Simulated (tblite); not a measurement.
Geometry relaxation of C6H11B (part 1 of 2)

The run: geometry relaxation of C6H11B. Method and program: GFN2-xTB geometry optimisation, gas phase (tblite 0.8.0).

It belongs to a series of runs on one base structure; here: constitutional isomer.

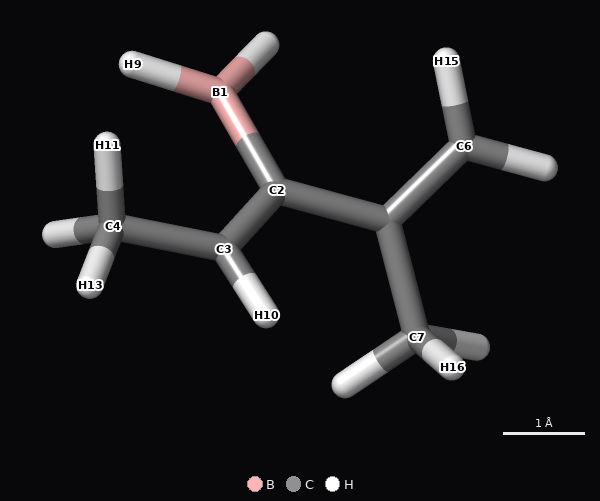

Figure 1. The structure as given in the input (stick view, seen at a tilt; atoms are numbered from 1 in the order of the input).

The input
```
{"job": {"kind": "relax", "xc": "GFN2-xTB", "basis": "xTB"}, "charge": 0, "multiplicity": 1}
B      0.753000     1.036900     1.441400
C      0.203000     0.243500     0.174400
C      1.044200    -0.203700    -0.782600
C      2.519200     0.025300    -0.800800
C     -1.250000    -0.056500     0.101000
C     -2.160700     0.897000     0.340900
C     -1.719500    -1.403800    -0.374600
H      0.007400     1.365900     2.307000
H      1.894100     1.298000     1.571100
H      0.618600    -0.737900    -1.628200
H      2.744200     1.102800    -0.800900
H      2.976300    -0.462600     0.100200
H      2.955600    -0.437900    -1.692900
H     -3.211200     0.694600     0.244400
H     -1.860600     1.907200     0.630800
H     -1.914700    -1.378400    -1.451800
H     -0.952300    -2.177700    -0.152600
H     -2.655400    -1.706500     0.154800
```

The first line tells a small driver script what to run in tblite; the rest is the geometry in Å.

Hardware: 1 CPU thread, shared host.

Launch command:
```bash
OMP_NUM_THREADS=1 python <driver script> task.json out
```

Log
```
step      E/eV     max force
  0    -533.77106    1.058
  1    -533.83786    0.522
  2    -533.86134    0.475
  3    -533.87313    0.309
  4    -533.87809    0.122
  5    -533.87987    0.108
  6    -533.88275    0.135
  7    -533.88498    0.115
  8    -533.88662    0.081
  9    -533.88759    0.068
 10    -533.88854    0.077
 11    -533.88964    0.091
 12    -533.89070    0.082
 13    -533.89161    0.079
 14    -533.89256    0.086
 15    -533.89370    0.089
 16    -533.89477    0.100
 17    -533.89546    0.067
 18    -533.89588    0.052
 19    -533.89626    0.048
 20    -533.89665    0.048
 21    -533.89697    0.045
 22    -533.89718    0.034
 23    -533.89737    0.038
 24    -533.89760    0.043
 25    -533.89788    0.046
 26    -533.89815    0.040
 27    -533.89837    0.045
 28    -533.89860    0.043
 29    -533.89890    0.046
 30    -533.89923    0.049
 31    -533.89953    0.039
 32    -533.89977    0.034
 33    -533.90001    0.046
 34    -533.90031    0.050
 35    -533.90068    0.055
 36    -533.90109    0.067
 37    -533.90152    0.057
 38    -533.90196    0.048
 39    -533.90239    0.050
 40    -533.90274    0.043
 41    -533.90302    0.047
 42    -533.90331    0.048
 43    -533.90366    0.049
 44    -533.90408    0.049
 45    -533.90450    0.046
 46    -533.90487    0.066
 47    -533.90509    0.088
 48    -533.90568    0.068
 49    -533.90622    0.040
 50    -533.90655    0.043
 51    -533.90676    0.041
 52    -533.90701    0.039
 53    -533.90730    0.039
 54    -533.90777    0.051
 55    -533.90813    0.052
 56    -533.90853    0.060
 57    -533.90895    0.051
 58    -533.90927    0.032
 59    -533.90945    0.028
 60    -533.90958    0.034
 61    -533.90969    0.042
 62    -533.90984    0.038
 63    -533.91002    0.027
 64    -533.91020    0.027
 65    -533.91032    0.035
 66    -533.91059    0.041
 67    -533.91087    0.039
 68    -533.91114    0.033
 69    -533.91135    0.031
 70    -533.91157    0.042
 71    -533.91187    0.048
 72    -533.91224    0.042
 73    -533.91262    0.050
 74    -533.91299    0.049
 75    -533.91342    0.056
 76    -533.91402    0.072
 77    -533.91467    0.074
 78    -533.91509    0.125
 79    -533.91607    0.079
 80    -533.91672    0.055
 81    -533.91760    0.057
 82    -533.91834    0.086
 83    -533.91924    0.079
 84    -533.92012    0.070
 85    -533.92093    0.081
 86    -533.92179    0.073
 87    -533.92279    0.084
 88    -533.92361    0.139
 89    -533.92450    0.101
 90    -533.92564    0.080
 91    -533.92690    0.063
 92    -533.92758    0.044
 93    -533.92849    0.057
 94    -533.92913    0.048
 95    -533.92960    0.049
 96    -533.93019    0.055
 97    -533.93088    0.053
 98    -533.93156    0.055
 99    -533.93224    0.060
100    -533.93327    0.071
101    -533.93460    0.078
102    -533.93599    0.090
103    -533.93711    0.079
104    -533.93797    0.080
105    -533.93887    0.059
106    -533.93980    0.054
107    -533.94080    0.057
108    -533.94142    0.063
109    -533.94226    0.063
110    -533.94320    0.071
111    -533.94421    0.072
112    -533.94501    0.062
113    -533.94546    0.044
114    -533.94567    0.035
115    -533.94586    0.037
116    -533.94604    0.033
117    -533.94624    0.033
118    -533.94642    0.031
119    -533.94658    0.030
120    -533.94673    0.026
121    -533.94685    0.026
122    -533.94696    0.025
123    -533.94705    0.023
124    -533.94713    0.020
125    -533.94720    0.020
126    -533.94728    0.020
127    -533.94736    0.018
128    -533.94743    0.017
129    -533.94748    0.015
130    -533.94753    0.018
131    -533.94759    0.020
132    -533.94767    0.022
133    -533.94776    0.026
134    -533.94787    0.024
135    -533.94800    0.031
136    -533.94815    0.035
137    -533.94830    0.028
138    -533.94842    0.019
139    -533.94850    0.020
140    -533.94855    0.020
141    -533.94859    0.016
142    -533.94862    0.013
143    -533.94864    0.010
```

Trajectory as extended XYZ (Å, eV, eV/Å), 12 of the 144 frames kept, from step=0 to step=143
```
18
Properties=species:S:1:pos:R:3:forces:R:3 step=0 energy=-533.77106
B     0.7530    1.0369    1.4414   -0.4970  -0.1950  -0.2640
C     0.2030    0.2435    0.1744    0.3290   0.2850   0.9640
C     1.0442   -0.2037   -0.7826   -0.4500   0.1110   0.0870
C     2.5192    0.0253   -0.8008    0.3160  -0.4130   0.2760
C    -1.2500   -0.0565    0.1010   -0.3910   0.7110  -0.2360
C    -2.1607    0.8970    0.3409    0.7680   0.0600   0.1080
C    -1.7195   -1.4038   -0.3746    0.0780  -0.7500   0.5700
H     0.0074    1.3659    2.3070    0.2440  -0.1630  -0.3510
H     1.8941    1.2980    1.5711   -0.2490  -0.0830  -0.0910
H     0.6186   -0.7379   -1.6282    0.1670  -0.0380   0.0170
H     2.7442    1.1028   -0.8009    0.0310  -0.5090   0.0840
H     2.9763   -0.4626    0.1002   -0.2660   0.5880  -0.7760
H     2.9556   -0.4379   -1.6929   -0.0250   0.1920   0.2200
H    -3.2112    0.6946    0.2444   -0.0770   0.0640   0.0480
H    -1.8606    1.9072    0.6308   -0.2160  -0.5010  -0.1230
H    -1.9147   -1.3784   -1.4518    0.0450  -0.1070   0.2300
H    -0.9523   -2.1777   -0.1526   -0.4780   0.4410  -0.2700
H    -2.6554   -1.7065    0.1548    0.6700   0.3080  -0.4940
18
Properties=species:S:1:pos:R:3:forces:R:3 step=13 energy=-533.89161
B     0.7133    1.0258    1.4481   -0.0080   0.0040  -0.0320
C     0.2030    0.2476    0.2118   -0.0240   0.0150  -0.0130
C     1.0272   -0.2020   -0.7577   -0.0030   0.0020   0.0070
C     2.5061    0.0024   -0.8070    0.0070  -0.0240  -0.0360
C    -1.2458   -0.0295    0.0787   -0.0380  -0.0010   0.0650
C    -2.1476    0.9067    0.3482   -0.0260   0.0470  -0.0130
C    -1.6841   -1.3973   -0.3701    0.0250  -0.0220   0.0020
H    -0.0283    1.3417    2.2946    0.0160  -0.0150   0.0130
H     1.8479    1.2842    1.5467    0.0050   0.0360   0.0700
H     0.6092   -0.7420   -1.6014    0.0230  -0.0010   0.0170
H     2.7478    1.0645   -0.8090    0.0000  -0.0280   0.0130
H     2.9905   -0.4443    0.0608   -0.0250   0.0220  -0.0240
H     2.9258   -0.4454   -1.7029    0.0170  -0.0270  -0.0420
H    -3.2042    0.7209    0.2535   -0.0200  -0.0130  -0.0060
H    -1.8640    1.8993    0.6487    0.0180   0.0260   0.0180
H    -1.8692   -1.4053   -1.4444   -0.0090  -0.0030  -0.0090
H    -0.9281   -2.1467   -0.1511    0.0350  -0.0120   0.0310
H    -2.6082   -1.6742    0.1341    0.0070  -0.0060  -0.0610
18
Properties=species:S:1:pos:R:3:forces:R:3 step=26 energy=-533.89815
B     0.7049    1.0345    1.4578    0.0060   0.0300   0.0180
C     0.2004    0.2654    0.2132    0.0130   0.0100   0.0240
C     1.0177   -0.2005   -0.7548   -0.0010  -0.0050   0.0060
C     2.4968   -0.0119   -0.8278    0.0110  -0.0020  -0.0010
C    -1.2491   -0.0187    0.0883    0.0070   0.0160  -0.0240
C    -2.1538    0.9171    0.3521   -0.0080  -0.0080   0.0000
C    -1.6598   -1.3917   -0.3726    0.0010   0.0000   0.0080
H    -0.0448    1.3136    2.3111    0.0080  -0.0090   0.0030
H     1.8325    1.3173    1.5855   -0.0060  -0.0070  -0.0270
H     0.5928   -0.7597   -1.5806   -0.0070   0.0050  -0.0250
H     2.7540    1.0456   -0.8320   -0.0080   0.0110   0.0150
H     2.9838   -0.4621    0.0352    0.0140  -0.0020   0.0110
H     2.9011   -0.4669   -1.7282   -0.0070  -0.0140  -0.0140
H    -3.2105    0.7323    0.2554   -0.0120  -0.0260  -0.0030
H    -1.8711    1.9092    0.6589    0.0150  -0.0070   0.0020
H    -1.8009   -1.4077   -1.4543    0.0020   0.0060   0.0180
H    -0.9029   -2.1301   -0.1173    0.0010  -0.0030   0.0170
H    -2.5998   -1.6796    0.0919   -0.0270   0.0050  -0.0290
18
Properties=species:S:1:pos:R:3:forces:R:3 step=39 energy=-533.90239
B     0.7140    1.0448    1.4633   -0.0060  -0.0120  -0.0180
C     0.2004    0.2715    0.2249   -0.0030  -0.0060  -0.0420
C     1.0120   -0.1938   -0.7488    0.0230  -0.0070  -0.0060
C     2.4939   -0.0242   -0.8314    0.0000   0.0080  -0.0050
C    -1.2490   -0.0147    0.0958   -0.0060  -0.0050   0.0100
C    -2.1660    0.9083    0.3612    0.0000   0.0070  -0.0110
C    -1.6525   -1.3870   -0.3738    0.0030   0.0100   0.0100
H    -0.0111    1.2887    2.3458   -0.0430  -0.0040   0.0170
H     1.8324    1.3685    1.5510    0.0410   0.0110  -0.0190
H     0.5774   -0.7367   -1.5821    0.0160   0.0020   0.0280
H     2.7608    1.0315   -0.8283    0.0010  -0.0070  -0.0010
H     2.9938   -0.4858    0.0198   -0.0490   0.0010  -0.0120
H     2.8776   -0.4773   -1.7428    0.0110   0.0180   0.0160
H    -3.2187    0.7014    0.2594   -0.0010   0.0140   0.0080
H    -1.9009    1.9064    0.6645    0.0160  -0.0170   0.0240
H    -1.6963   -1.4163   -1.4637    0.0040  -0.0200   0.0230
H    -0.9372   -2.1365   -0.0396   -0.0260   0.0050  -0.0010
H    -2.6394   -1.6425    0.0064    0.0180   0.0000  -0.0230
18
Properties=species:S:1:pos:R:3:forces:R:3 step=52 energy=-533.90701
B     0.7158    1.0561    1.4388    0.0150  -0.0020   0.0270
C     0.1939    0.2784    0.2065    0.0060   0.0110   0.0180
C     1.0091   -0.1850   -0.7642   -0.0100  -0.0240   0.0140
C     2.4913   -0.0209   -0.8311    0.0000  -0.0060  -0.0010
C    -1.2549   -0.0155    0.0921    0.0060   0.0010   0.0000
C    -2.1681    0.9027    0.3859    0.0030   0.0000  -0.0140
C    -1.6549   -1.3875   -0.3765   -0.0100  -0.0090  -0.0130
H     0.0154    1.2444    2.3569   -0.0020  -0.0050  -0.0230
H     1.8241    1.4280    1.4855   -0.0260   0.0180   0.0030
H     0.5812   -0.7430   -1.5888    0.0110  -0.0100  -0.0250
H     2.7742    1.0294   -0.7996   -0.0230   0.0130   0.0070
H     2.9670   -0.5100    0.0171    0.0200  -0.0120   0.0060
H     2.8837   -0.4587   -1.7450    0.0120   0.0010  -0.0190
H    -3.2225    0.7053    0.2842   -0.0030  -0.0020   0.0390
H    -1.8938    1.8890    0.7184    0.0050   0.0050  -0.0190
H    -1.5773   -1.4639   -1.4622    0.0020  -0.0020   0.0290
H    -1.0070   -2.1444    0.0645   -0.0260   0.0180  -0.0210
H    -2.6860   -1.5982   -0.1008    0.0200   0.0050  -0.0090
18
Properties=species:S:1:pos:R:3:forces:R:3 step=65 energy=-533.91032
B     0.7100    1.0630    1.4183   -0.0030  -0.0030  -0.0020
C     0.1952    0.2736    0.1895    0.0060  -0.0120  -0.0030
C     1.0139   -0.2021   -0.7718    0.0130   0.0270  -0.0190
C     2.4954   -0.0234   -0.8289    0.0110  -0.0030   0.0000
C    -1.2546   -0.0176    0.0884   -0.0050  -0.0070   0.0130
C    -2.1579    0.9014    0.4101   -0.0110   0.0020  -0.0210
C    -1.6645   -1.3861   -0.3795   -0.0060   0.0050   0.0000
H     0.0195    1.1980    2.3520   -0.0010  -0.0040   0.0120
H     1.7915    1.5050    1.4431    0.0040   0.0190  -0.0010
H     0.5967   -0.7645   -1.5995    0.0060  -0.0180   0.0180
H     2.7603    1.0303   -0.7599    0.0060  -0.0200   0.0110
H     2.9746   -0.5361    0.0044    0.0060   0.0050  -0.0050
H     2.9005   -0.4258   -1.7544   -0.0210   0.0120  -0.0050
H    -3.2154    0.7056    0.3491   -0.0130  -0.0040  -0.0110
H    -1.8735    1.8895    0.7297    0.0130  -0.0170   0.0070
H    -1.5002   -1.4939   -1.4514    0.0010   0.0020  -0.0030
H    -1.0798   -2.1517    0.1290   -0.0070   0.0060  -0.0080
H    -2.7203   -1.5587   -0.1863   -0.0010   0.0110   0.0180
```

Cost: the GFN2-xTB geometry optimisation behind this (18 atoms in its input) took 1.4 s (wall time) on one thread of Arm Neoverse N1, with a peak memory of 0.18 GiB. The machine was shared with other jobs.
